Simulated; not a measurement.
# Ag wire along [100], 4 atoms a period: bands by functional and under strain

What gap, if any, does the Ag wire along [100], 4 atoms a period have, and how does it change with the functional and under strain?

Calculated with an electronic-structure code; DFT PBE, plane waves, PAW; relaxation of a wire's period, in the first sound run; inputs show where later runs differ.

### 1. Set-up

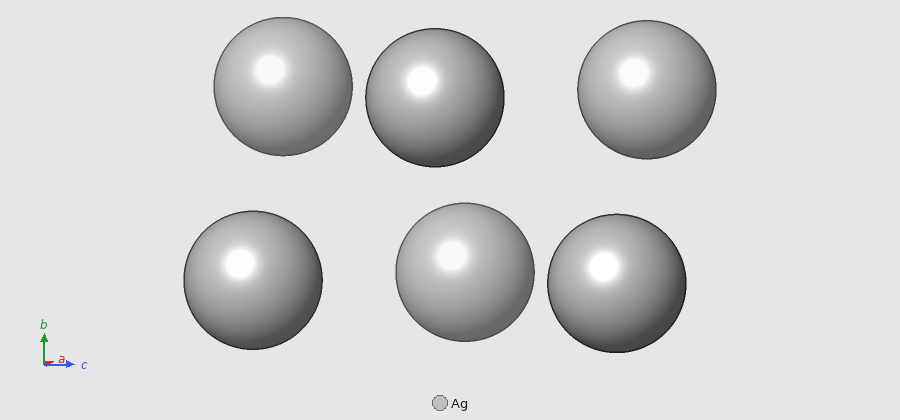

The cell as given, from the side, with the c axis across the page (silver light grey). Some periodic images of atoms are drawn too.

The cell holds 4 atoms: 4 Ag. Cell: a = 8.875 Å, b = 8.875 Å, c = 4.150 Å, α = 90.0°, β = 90.0°, γ = 90.0°. Vacuum lies along a and b. The structure's axis is c.

### 2. Relaxing the period

Band widths follow the bond lengths, so the wire is relaxed first. The atoms and the third cell vector are free; the box across stays fixed as vacuum. A Fermi-Dirac smearing is set since the result may be a metal. The pressure printed is a third of the stress's trace over the whole box, vacuum included; only the stress along the axis is relaxed.

The input, input.yaml:

```yaml
crystal:
  lattice:
    - [8.875, 0.0, 0.0]
    - [0.0, 8.875, 0.0]
    - [0.0, 0.0, 4.15]
  atoms:
    - { symbol: Ag, position: [0.383098592, 0.383098592, 0.0] }
    - { symbol: Ag, position: [0.616901408, 0.616901408, 0.0] }
    - { symbol: Ag, position: [0.383098592, 0.616901408, 0.5] }
    - { symbol: Ag, position: [0.616901408, 0.383098592, 0.5] }
kpoints:
  mp_grid: { grid: [1, 1, 20] }
scf:
  occupations: { method: fermi_dirac, width: 0.05 }
hamiltonian:
  xc: pbe
relax:
  cell: { fix: [a, b, alpha, beta, gamma] }
  max_steps: 60
```

On the command line:

```
$ dft run input.yaml --threads 8 --pin off --max-ram 16384MiB --backend cpu --events-out ev --progress --plain --runs-dir out
```

Numbers of over 12 decimals in the logs are rounded to 6 here.

Log:

```text
Engine: dft, aarch64-unknown-linux-gnu
Pseudopotentials: kind: paw
Pseudopotential: Ag, paw, valence charge 19, recommended cutoff 420 eV (normal), Ag.paw
Functional definition: PBE
  parameter kappa = 0.804
  parameter beta = 0.066725
  exchange = pbe_x(kappa = kappa, mu = beta*pi^2/3)
  correlation = pbe_c(beta = beta)
Crystal: 4 atoms, lattice volume = 326.877 Å³
Basis set: ecut = 420 eV, 6365 PW (Γ), exchange–correlation on 120×120×60 points (8 copies of the dense FFT grid, shifted against one another)
Bands: 46, of which v1, the nominal top of the filled ones, is band 38 counted from 1 (37 counted from 0)
Symmetry: 16 space group operations
Space group: P42/mcm (ITA 132), of the structure as read, at distance tolerance 6.9e-5 Å
k-points: 11 of 20
Non-local potential: Ag, projectors of the file, l = 0: 3, l = 1: 2, l = 2: 2, l = 3: 1
PAW form: soft (Blöchl's): semilocal exchange-correlation on the pseudo side does not see the compensation charge
PAW one-centre angular grid: Ag, 590 points (default); XC on 64 Gauss nodes
Initial density: superposition of atomic densities (neutral atoms: chi_scale 0, normalization atom), corrected by the library's trained network
Initial wavefunctions: pseudopotential atomic-orbital guess
Functional: x = pbe(κ = 0.804, μ = 0.219515), c = pbe(β = 0.066725)
SCF iter   1: F=—  HF=-30358.035775 eV  |F-HF|=—  |Δ(HF+E_count)|=         —  Δρ=1.63e-3  dr2=1.48e-2  ethr=1.77e-3  ⟨swp⟩=6.3  Hψ=2054  notcnv=0  defer=1
preconditioner: auto → LDOS  [metal: Δε(μ)=0.046 eV  Ē_g=6.695 eV  σ=0.050 eV  W_gap=0.22  n_scr=54 (ndim 8)  ℏωp=13.6 eV  f_vac=0.631  D(μ)=3.28/eV (n_scr^D=8)  β→1.0]
SCF iter   2: F=—  HF=-30358.039283 eV  |F-HF|=—  |Δ(HF+E_count)|=   3.51e-3  Δρ=2.02e-3  dr2=1.25e-2  ethr=1.95e-5  ⟨swp⟩=2.5  Hψ=1022  notcnv=0  defer=24
SCF iter   3: F=—  HF=-30358.036092 eV  |F-HF|=—  |Δ(HF+E_count)|=   3.19e-3  Δρ=2.73e-4  dr2=3.35e-4  ethr=1.65e-5  ⟨swp⟩=2.0  Hψ=777  notcnv=0  defer=24
SCF iter   4: F=—  HF=-30358.036214 eV  |F-HF|=—  |Δ(HF+E_count)|=   1.22e-4  Δρ=1.31e-4  dr2=1.01e-4  ethr=4.40e-7  ⟨swp⟩=2.0  Hψ=761  notcnv=0  defer=24
SCF iter   5: F=—  HF=-30358.036195 eV  |F-HF|=—  |Δ(HF+E_count)|=   1.91e-5  Δρ=3.85e-5  dr2=7.92e-6  ethr=1.33e-7  ⟨swp⟩=2.0  Hψ=726  notcnv=0  defer=24
SCF iter   6: F=—  HF=-30358.036167 eV  |F-HF|=—  |Δ(HF+E_count)|=   2.81e-5  Δρ=1.11e-5  dr2=6.59e-7  ethr=1.04e-8  ⟨swp⟩=2.0  Hψ=730  notcnv=0  defer=24
SCF iter   7: F=-30358.036167 eV  HF=-30358.036167 eV  |F-HF|=2.67e-8  |Δ(HF+E_count)|=   6.36e-7  Δρ=2.52e-6  dr2=2.18e-8  ethr=1.32e-10  ⟨swp⟩=4.6  Hψ=1649  notcnv=0
SCF 1 converged in 7 iterations: F = -30358.036167 eV  dr2 = 2.18e-8
  greatest PAW one-centre occupation: 1.000 electrons in one spin orbital (limit 2), on the Ag atom at site 3 (counted from 0), in its partial waves of l = 0
relax step   1: F+E_penalty+E_count = -30358.03616723 eV  Δ(F+E_penalty+E_count) = +0.000e0 eV  max|allowed force component| = 4.246e-1 eV/Å  Δτ_max = 0.0000 Å  P = -1.282 GPa  Ω = 326.877 Å³  fix = [a, b, alpha, beta, gamma]  reactions: a -0.714, b -0.714 GPa  (7 SCF iters, dr2 threshold 1.00e-7 eV, accepted)
Crystal: 4 atoms, lattice volume = 310.965 Å³
Basis set: ecut = 420 eV, 6077 PW (Γ), exchange–correlation on 120×120×60 points (8 copies of the dense FFT grid, shifted against one another)
Initial density: handed on by an earlier stage of this run
Initial wavefunctions: those handed on with the density
iter 1 solved again at ethr=4.47e-5 eV; its pass at ethr=3.10e-3 eV (dr2=3.40e-2 eV) is discarded
SCF iter   1: F=—  HF=-30358.304799 eV  |F-HF|=—  |Δ(HF+E_count)|=         —  Δρ=3.16e-3  dr2=3.56e-2  ethr=4.47e-5  ⟨swp⟩=2.3  Hψ=2404  notcnv=0
preconditioner: auto → LDOS  [insulator: Δε(μ)=0.230 eV  Ē_g=6.962 eV  σ=0.050 eV  W_gap=0.70  n_scr=54 (ndim 8)  ℏωp=14.0 eV  f_vac=0.638  D(μ)=1.99/eV (n_scr^D=8)  ε∞_Penn≈5.0  β→1.0]
SCF iter   2: F=—  HF=-30358.312233 eV  |F-HF|=—  |Δ(HF+E_count)|=   7.43e-3  Δρ=4.81e-3  dr2=5.68e-2  ethr=4.47e-5  ⟨swp⟩=2.3  Hψ=1017  notcnv=0
SCF iter   3: F=—  HF=-30358.296019 eV  |F-HF|=—  |Δ(HF+E_count)|=   1.62e-2  Δρ=1.04e-3  dr2=2.23e-3  ethr=4.47e-5  ⟨swp⟩=2.0  Hψ=869  notcnv=0  defer=15
SCF iter   4: F=—  HF=-30358.295482 eV  |F-HF|=—  |Δ(HF+E_count)|=   5.37e-4  Δρ=7.01e-5  dr2=1.37e-5  ethr=2.93e-6  ⟨swp⟩=2.1  Hψ=821  notcnv=0  defer=18
SCF iter   5: F=—  HF=-30358.295524 eV  |F-HF|=—  |Δ(HF+E_count)|=   4.20e-5  Δρ=1.81e-5  dr2=1.30e-6  ethr=1.80e-8  ⟨swp⟩=2.0  Hψ=905  notcnv=0  defer=18
SCF iter   6: F=—  HF=-30358.295524 eV  |F-HF|=—  |Δ(HF+E_count)|=   1.96e-7  Δρ=1.29e-5  dr2=1.16e-6  ethr=5.26e-10  ⟨swp⟩=5.0  Hψ=1793  notcnv=0
SCF iter   7: F=-30358.295524 eV  HF=-30358.295524 eV  |F-HF|=1.12e-8  |Δ(HF+E_count)|=   3.01e-7  Δρ=1.73e-6  dr2=5.05e-9  ethr=5.26e-10  ⟨swp⟩=2.0  Hψ=1698  notcnv=0
SCF 2 converged in 7 iterations: F = -30358.295524 eV  dr2 = 5.05e-9
relax step   2: F+E_penalty+E_count = -30358.29552383 eV  Δ(F+E_penalty+E_count) = -2.594e-1 eV  max|allowed force component| = 1.291e-1 eV/Å  Δτ_max = 0.0643 Å  P = -0.140 GPa  Ω = 310.965 Å³  energy of the carried Pulay correction = +1.644e-3 eV  fix = [a, b, alpha, beta, gamma]  reactions: a +0.431, b +0.431 GPa  (7 SCF iters, dr2 threshold 4.00e-7 eV, accepted)
Crystal: 4 atoms, lattice volume = 295.022 Å³
Basis set: ecut = 420 eV, 5765 PW (Γ), exchange–correlation on 120×120×60 points (8 copies of the dense FFT grid, shifted against one another)
iter 1 solved again at ethr=1.14e-5 eV; its pass at ethr=3.10e-3 eV (dr2=8.64e-3 eV) is discarded
SCF iter   1: F=—  HF=-30358.430422 eV  |F-HF|=—  |Δ(HF+E_count)|=         —  Δρ=1.49e-3  dr2=9.61e-3  ethr=1.14e-5  ⟨swp⟩=3.1  Hψ=2798  notcnv=0
preconditioner: auto → LDOS  [insulator: Δε(μ)=0.256 eV  Ē_g=7.158 eV  σ=0.050 eV  W_gap=0.76  n_scr=46 (ndim 8)  ℏωp=14.3 eV  f_vac=0.629  D(μ)=1.91/eV (n_scr^D=8)  ε∞_Penn≈5.0  β→1.0]
SCF iter   2: F=—  HF=-30358.432671 eV  |F-HF|=—  |Δ(HF+E_count)|=   2.25e-3  Δρ=2.04e-3  dr2=1.59e-2  ethr=1.14e-5  ⟨swp⟩=2.0  Hψ=968  notcnv=0
SCF iter   3: F=—  HF=-30358.428247 eV  |F-HF|=—  |Δ(HF+E_count)|=   4.42e-3  Δρ=4.28e-4  dr2=6.44e-4  ethr=1.14e-5  ⟨swp⟩=2.0  Hψ=834  notcnv=0
SCF iter   4: F=—  HF=-30358.428160 eV  |F-HF|=—  |Δ(HF+E_count)|=   8.74e-5  Δρ=1.47e-4  dr2=6.36e-5  ethr=8.48e-7  ⟨swp⟩=2.0  Hψ=800  notcnv=0
SCF iter   5: F=—  HF=-30358.428133 eV  |F-HF|=—  |Δ(HF+E_count)|=   2.62e-5  Δρ=2.95e-5  dr2=2.19e-6  ethr=8.37e-8  ⟨swp⟩=2.0  Hψ=749  notcnv=0
[...]
relax step   5: F+E_penalty+E_count = -30358.83949757 eV  Δ(F+E_penalty+E_count) = -2.095e-1 eV  max|allowed force component| = 1.171e-1 eV/Å  Δτ_max = 0.0564 Å  P = -0.226 GPa  Ω = 263.647 Å³  energy of the carried Pulay correction = +7.487e-3 eV  fix = [a, b, alpha, beta, gamma]  reactions: a +0.556, b +0.556 GPa  (6 SCF iters, dr2 threshold 4.00e-7 eV, accepted)
relax step   6: F+E_penalty+E_count = -30359.09380543 eV  Δ(F+E_penalty+E_count) = -2.543e-1 eV  max|allowed force component| = 1.758e-1 eV/Å  Δτ_max = 0.0530 Å  P = -0.172 GPa  Ω = 247.942 Å³  energy of the carried Pulay correction = +9.831e-3 eV  fix = [a, b, alpha, beta, gamma]  reactions: a +0.813, b +0.813 GPa  (6 SCF iters, dr2 threshold 4.00e-7 eV, accepted)
relax step   7: F+E_penalty+E_count = -30359.31712298 eV  Δ(F+E_penalty+E_count) = -2.233e-1 eV  max|allowed force component| = 1.325e-1 eV/Å  Δτ_max = 0.0581 Å  P = +0.113 GPa  Ω = 232.331 Å³  energy of the carried Pulay correction = +1.242e-2 eV  fix = [a, b, alpha, beta, gamma]  reactions: a +0.750, b +0.750 GPa  (6 SCF iters, dr2 threshold 4.00e-7 eV, accepted)
relax step   8: F+E_penalty+E_count = -30359.37705222 eV  Δ(F+E_penalty+E_count) = -5.993e-2 eV  max|allowed force component| = 8.570e-2 eV/Å  Δτ_max = 0.0338 Å  P = +0.202 GPa  Ω = 225.915 Å³  energy of the carried Pulay correction = +1.357e-2 eV  fix = [a, b, alpha, beta, gamma]  reactions: a +0.640, b +0.640 GPa  (6 SCF iters, dr2 threshold 4.00e-7 eV, accepted)
relax step   9: F+E_penalty+E_count = -30359.38299831 eV  Δ(F+E_penalty+E_count) = -5.946e-3 eV  max|allowed force component| = 3.948e-3 eV/Å  Δτ_max = 0.0540 Å  P = +0.602 GPa  Ω = 216.344 Å³  energy of the carried Pulay correction = +1.539e-2 eV  fix = [a, b, alpha, beta, gamma]  reactions: a +0.372, b +0.372 GPa  (6 SCF iters, dr2 threshold 4.00e-7 eV, accepted)
relax step  10: F+E_penalty+E_count = -30359.39475683 eV  Δ(F+E_penalty+E_count) = -1.176e-2 eV  max|allowed force component| = 2.910e-2 eV/Å  Δτ_max = 0.0191 Å  P = +0.034 GPa  Ω = 222.577 Å³  energy of the carried Pulay correction = +1.419e-2 eV  fix = [a, b, alpha, beta, gamma]  reactions: a +0.258, b +0.258 GPa  (6 SCF iters, dr2 threshold 4.00e-7 eV, accepted)
relax step  11: F+E_penalty+E_count = -30359.39691073 eV  Δ(F+E_penalty+E_count) = -2.154e-3 eV  max|allowed force component| = 1.557e-2 eV/Å  Δτ_max = 0.0049 Å  P = +0.281 GPa  Ω = 221.244 Å³  energy of the carried Pulay correction = +1.444e-2 eV  fix = [a, b, alpha, beta, gamma]  reactions: a +0.418, b +0.418 GPa  (5 SCF iters, dr2 threshold 4.00e-7 eV, accepted)
relax step  12: F+E_penalty+E_count = -30359.39712844 eV  Δ(F+E_penalty+E_count) = -2.177e-4 eV  max|allowed force component| = 1.266e-4 eV/Å  Δτ_max = 0.0042 Å  P = +0.243 GPa  Ω = 221.024 Å³  energy of the carried Pulay correction = +1.448e-2 eV  fix = [a, b, alpha, beta, gamma]  reactions: a +0.364, b +0.364 GPa  (6 SCF iters, dr2 threshold 1.52e-8 eV, accepted)
Basis set: ecut = 420 eV, 4313 PW (Γ), exchange–correlation on 120×120×40 points (8 copies of the dense FFT grid, shifted against one another)
Initial wavefunctions: pseudopotential atomic-orbital guess (no wavefunctions were taken with the density)
iter 1 solved again at ethr=4.05e-7 eV; its pass at ethr=3.10e-3 eV (dr2=3.08e-4 eV) is discarded
SCF iter   1: F=—  HF=-30359.391679 eV  |F-HF|=—  |Δ(HF+E_count)|=         —  Δρ=3.08e-4  dr2=2.66e-5  ethr=4.05e-7  ⟨swp⟩=3.6  Hψ=3254  notcnv=0
preconditioner: auto → LDOS  [insulator: Δε(μ)=0.360 eV  Ē_g=7.674 eV  σ=0.050 eV  W_gap=0.59  n_scr=38 (ndim 8)  ℏωp=16.6 eV  f_vac=0.568  D(μ)=1.34/eV (n_scr^D=8)  ε∞_Penn≈5.7  β→1.0]
SCF iter   2: F=—  HF=-30359.391772 eV  |F-HF|=—  |Δ(HF+E_count)|=   9.22e-5  Δρ=1.46e-4  dr2=3.41e-5  ethr=3.50e-8  ⟨swp⟩=2.0  Hψ=966  notcnv=0
SCF iter   3: F=—  HF=-30359.391751 eV  |F-HF|=—  |Δ(HF+E_count)|=   2.09e-5  Δρ=7.20e-5  dr2=9.39e-6  ethr=3.50e-8  ⟨swp⟩=2.0  Hψ=924  notcnv=0
SCF iter   4: F=—  HF=-30359.391760 eV  |F-HF|=—  |Δ(HF+E_count)|=   9.76e-6  Δρ=2.26e-5  dr2=9.22e-7  ethr=1.24e-8  ⟨swp⟩=2.0  Hψ=722  notcnv=0
SCF iter   5: F=—  HF=-30359.391644 eV  |F-HF|=—  |Δ(HF+E_count)|=   1.16e-4  Δρ=3.88e-6  dr2=2.54e-8  ethr=1.21e-9  ⟨swp⟩=2.0  Hψ=744  notcnv=0
SCF iter   6: F=—  HF=-30359.391644 eV  |F-HF|=—  |Δ(HF+E_count)|=   6.45e-9  Δρ=3.27e-7  dr2=1.73e-10  ethr=3.34e-11  ⟨swp⟩=2.0  Hψ=908  notcnv=0
SCF iter   7: F=-30359.391644 eV  HF=-30359.391644 eV  |F-HF|=7.28e-12  |Δ(HF+E_count)|=  4.37e-11  Δρ=8.90e-8  dr2=1.32e-11  ethr=1.00e-12  ⟨swp⟩=5.0  Hψ=1804  notcnv=0
SCF 13 converged in 7 iterations: F = -30359.391644 eV  dr2 = 1.32e-11
relax step  13: F+E_penalty+E_count = -30359.39164428 eV  Δ(F+E_penalty+E_count) = +5.484e-3 eV  max|allowed force component| = 8.518e-5 eV/Å  Δτ_max = 0.0000 Å  P = +0.226 GPa  Ω = 221.024 Å³  fix = [a, b, alpha, beta, gamma]  reactions: a +0.351, b +0.351 GPa  stress off target by 2.53e-2 GPa on what of the cell is left free  SCF on the basis re-selected at this cell (its energy is not comparable with the rows above)  (7 SCF iters)
basis re-selected at this cell: Δ(F+E_penalty+E_count) = +5.484e-3 eV, ΔP = -0.017 GPa vs the last step (what re-selecting the basis moved, of the pressure what is left beyond the Pulay correction that the steps carried, after the strain that the cell walked since its last selection, with what the two solves' SCF thresholds leave and, on support functions, any second-order correction that the steps lacked; it is no measure of the basis error at this ecutwfc). The dense FFT grid was sized anew with the basis: this SCF ran on 60×60×20 points, the steps before it on 60×60×30, so part of this shift can come from that change (see relax.cell in the input reference). [rest of the remark cut]
SCF converged after 7 iterations
Free energy (F): -30359.391644 eV
Harris-Foulkes:  -30359.391644 eV  (|F-HF|=7.28e-12)
Internal energy: -30359.380834 eV  (E = F + TS)
E sigma→0 (E₀):  -30359.386239 eV
Entropy (-TS):   -0.010810 eV (-2.703 meV/atom)
Fermi energy:    2.559133 eV
--- Per-component energies (eV) ---
  E_band       = -2026.766223
  E_kinetic    = 2111.184571
  E_local      = -27520.311145  (includes V_loc(G=0)·N_el)
  E_nonlocal   = 323.324210
  E_hartree    = 12823.479847
  E_xc         = -735.316117
  E_vxc        = -933.465520  (∫ρ·V_xc dr)
  E_paw        = -15612.696495  (= ΣΔE_a)
  E_vpaw       = -1654.459540  (= ΣTr[D̂ρ^β])
  E_aug_tail   = 0.001238  (compensation charges beyond the density's cutoff)
  E_ewald      = -1749.046944
  E_smearing   = -0.010810  (= −TS)
  E_closure    = -0.000000  (closes the sum)
  Σ components = -30359.391644   (vs F -30359.391644, Δ=0.00e0)
--- Forces (eV/Å), atoms counted from 1 ---
  atom   1  Ag     0.00008518     0.00008518     0.00000000
  atom   2  Ag    -0.00008518    -0.00008518     0.00000000
  atom   3  Ag     0.00008518    -0.00008518     0.00000000
  atom   4  Ag    -0.00008518     0.00008518     0.00000000
  max |Σ_I F_I| component: 4.07e-20 eV/Å
--- Stress (GPa, compression-positive) ---
        0.351133       0.000000       0.000000
        0.000000       0.351133       0.000000
        0.000000       0.000000      -0.025309
  P = ⅓ Tr σ = 0.2257 GPa (2.257 kbar)
--- Relaxed structure (12 steps of the walk, 12 accepted, 1 SCFs on fresh bases) ---
  F+E_penalty+E_count = -30359.39164428 eV   max|allowed force component| = 8.518e-5 eV/Å   (the final SCF, on the basis selected at the relaxed cell)
  cell:  # Å, volume = 221.0235 Å³
    - [8.875, 0.0, 0.0]
    - [0.0, 8.875, 0.0]
    - [0.0, 0.0, 2.806091]
  atoms:
    - { symbol: Ag, position: [0.361562, 0.361562, 0.0] }
    - { symbol: Ag, position: [0.638438, 0.638438, 0.0] }
    - { symbol: Ag, position: [0.361562, 0.638438, 0.5] }
    - { symbol: Ag, position: [0.638438, 0.361562, 0.5] }
```

Wall time 13 s (8 threads of Arm Neoverse V2, shared host); peak memory 0.91 GiB; 88 s of CPU time.

Relaxation path:

```tsv
step	energy less that of the first step (eV)	largest force component (eV/Å)	pressure (GPa)	volume (Å³)
1	0.0000	0.4246	-1.28	326.88
2	-0.2594	0.1291	-0.14	310.96
3	-0.3920	0.2281	0.19	295.02
4	-0.5939	0.1406	-0.19	279.32
5	-0.8033	0.1171	-0.23	263.65
6	-1.0576	0.1758	-0.17	247.94
7	-1.2810	0.1325	0.11	232.33
8	-1.3409	0.0857	0.20	225.91
9	-1.3468	0.0039	0.60	216.34
10	-1.3586	0.0291	0.03	222.58
11	-1.3607	0.0156	0.28	221.24
12	-1.3610	0.0001	0.24	221.02
13*	-1.3555	0.0001	0.23	221.02
```

Relaxation steps marked * repeat the geometry before them on a plane-wave basis chosen anew for their cell, so energy and pressure can jump there.

Forces are held to the 16 operations that the run works with; a distortion that breaks them can't arise in this run.

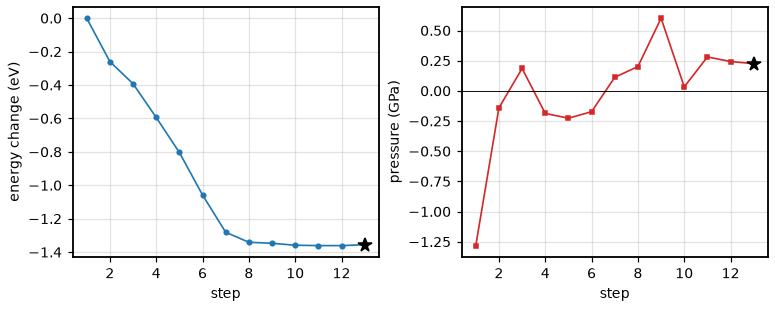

Energy and pressure along the relaxation. Stars mark steps on a basis chosen anew.

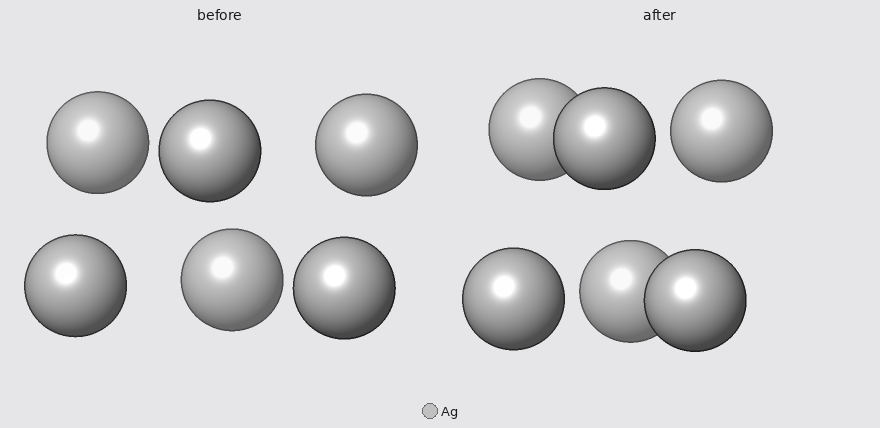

The structure before and after the relaxation, drawn at the same scale.

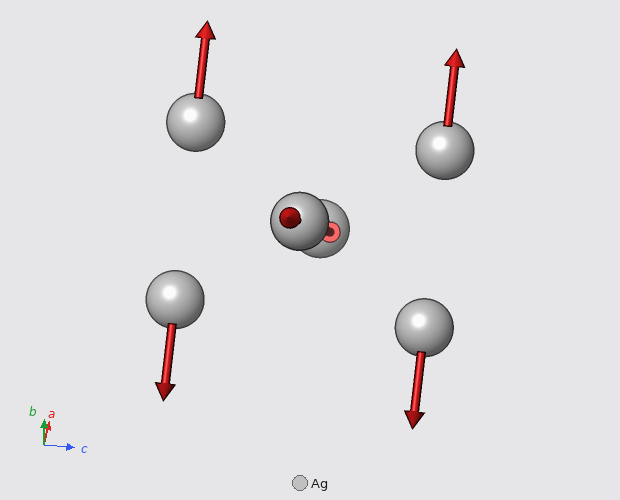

Displacements in the relaxation, exaggerated, measured against the changing cell; the longest in the cell stands for 0.27 Å. Some periodic images of atoms are drawn too.

```tsv
cell as run	before	after	change
c (Å)	4.150	2.806	-32.4 %
```

The atoms that moved most (Å, along periodic axes as changes of fractional coordinates times the final cell, across vacuum about the mean position):

```tsv
atom	dx	dy	dz	length
Ag3	-0.191	0.191	0.000	0.270
Ag4	0.191	-0.191	0.000	0.270
Ag2	0.191	0.191	0.000	0.270
Ag1	-0.191	-0.191	0.000	0.270
```

The relaxed structure:

```xyz
4
Lattice="8.8750 0.0000 0.0000 0.0000 8.8750 0.0000 0.0000 0.0000 2.8061" Properties=species:S:1:pos:R:3
Ag    3.2089    3.2089    0.0000
Ag    5.6661    5.6661    0.0000
Ag    3.2089    5.6661    1.4030
Ag    5.6661    3.2089    1.4030
```

This step gave:

```yaml
energy_at_zero_smearing: -30359.3862 eV
cell_length_along_the_wire: 2.806 Å
```

The cell's length comes to 2.806 Å with spin left out. That is -32 % against the start, more than a small adjustment. 4 contacts a cell pass between under 1.1 and over 1.27 times the sum of covalent radii, so the wire has rearranged from the shape that names it.

[end of part 1 of 3]

[Logs are printed without paths, hosts, clocks, repeated set-up lines and the standing remarks that a program may print on its own settings, such as how far it seeks lower states.]

[Hosts, paths, dates, database ids (printed as entryN), source tags and the programs' standing remarks are cut or masked in the printed files.]
